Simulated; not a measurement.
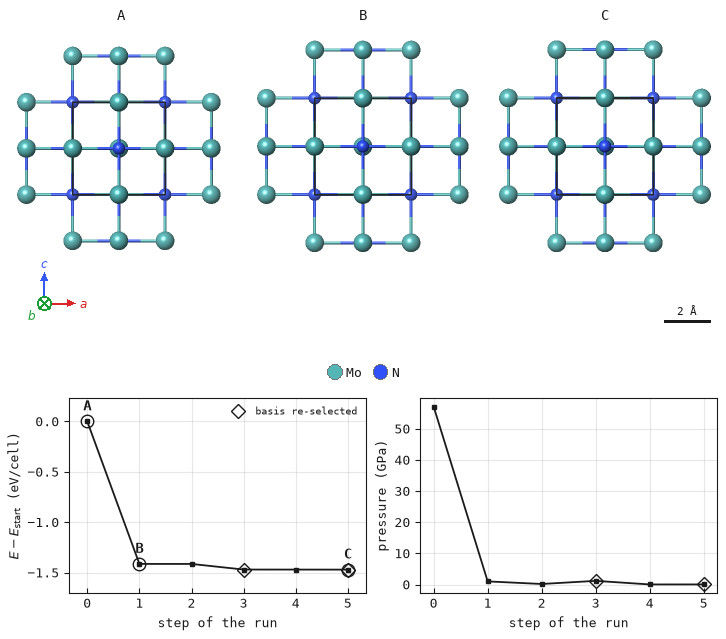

Frames of a relaxation of solid Mo3N4 (a generated structure, set up in Pm-3m) (coarse preliminary run), marked on the history of the run. The picture is a ball-and-stick view of the cell of the calculation, seen along the b axis.

These are results of DFT PBE, scalar-relativistic, plane waves, PAW, not measurements.

The input:
```yaml
crystal:
  lattice:
    - [4.0192176623, 0.0, 0.0]
    - [0.0, 4.0192176623, 0.0]
    - [0.0, 0.0, 4.0192176623]
  atoms:
    - { symbol: Mo, position: [0.5, 0.5, 0.0] }
    - { symbol: Mo, position: [0.0, 0.5, 0.5] }
    - { symbol: Mo, position: [0.5, 0.0, 0.5] }
    - { symbol: "N", position: [0.5, 0.5, 0.5] }
    - { symbol: "N", position: [0.5, 0.0, 0.0] }
    - { symbol: "N", position: [0.0, 0.5, 0.0] }
    - { symbol: "N", position: [0.0, 0.0, 0.5] }
basis:
  ecutwfc: 420
kpoints:
  mp_grid: { grid: [6, 6, 6] }
hamiltonian:
  xc: pbe
scf:
  occupations: { method: gaussian, width: 0.1 }
output:
  forces: true
  stress: true
  eigenvalues: true
relax:
  adjacent_minimum: "off"
  f_tol: 0.05
  max_steps: 80
  cell: { stress_tol: 0.5 }
```

Run as
```bash
dft run input.yaml --threads 4 --pin off --max-ram 12288MiB --backend cpu --events-out ev --progress --plain --runs-dir out
```

Describe the path.

Answer. The atoms keep their places relative to the cell (all moves are under 0.005 Å). The drawn cell changes as follows: a = b = c 4.019 → 4.203 Å (+4.6 %); the volume changes by +14.3 %. Near-neighbour distances that change, for instance: Mo1–Mo2 2.842 → 2.972 Å, Mo1–N4 2.010 → 2.101 Å. The space group stays Pm-3m (No. 221). After 3 accepted moves (5 points after the start) the energy has fallen by 1.470 eV per cell of the calculation. All forces vanish by symmetry, so only the cell relaxes. Pressure: 57.11 GPa at the start and 0.05 GPa at the end. At 2 points the geometry stayed and the basis and grid were re-selected for the new cell (energy shift of 55.7 meV per cell of the calculation at most each time). The run took 4.3 s on 4 threads of Intel(R) Xeon(R) 6975P-C (Granite Rapids) (shared host), peak memory 0.44 GiB. Energy changes below include the shifts from bases selected anew. From step 0 to 1: volume +13.6 %, energy −1.413 eV per cell of the calculation. From step 1 to 5: volume +0.6 %, energy −56.6 meV per cell of the calculation.

```csv
step,"E − E(0), meV/atom","pressure, GPa","volume, Å³/atom",note
0,0.00,57.11,9.275,
1,-201.91,1.02,10.539,
2,-201.93,0.19,10.566,
3,-209.89,1.20,10.566,"same geometry, new basis"
4,-209.92,0.05,10.604,
5,-209.99,0.05,10.604,"same geometry, new basis"
```
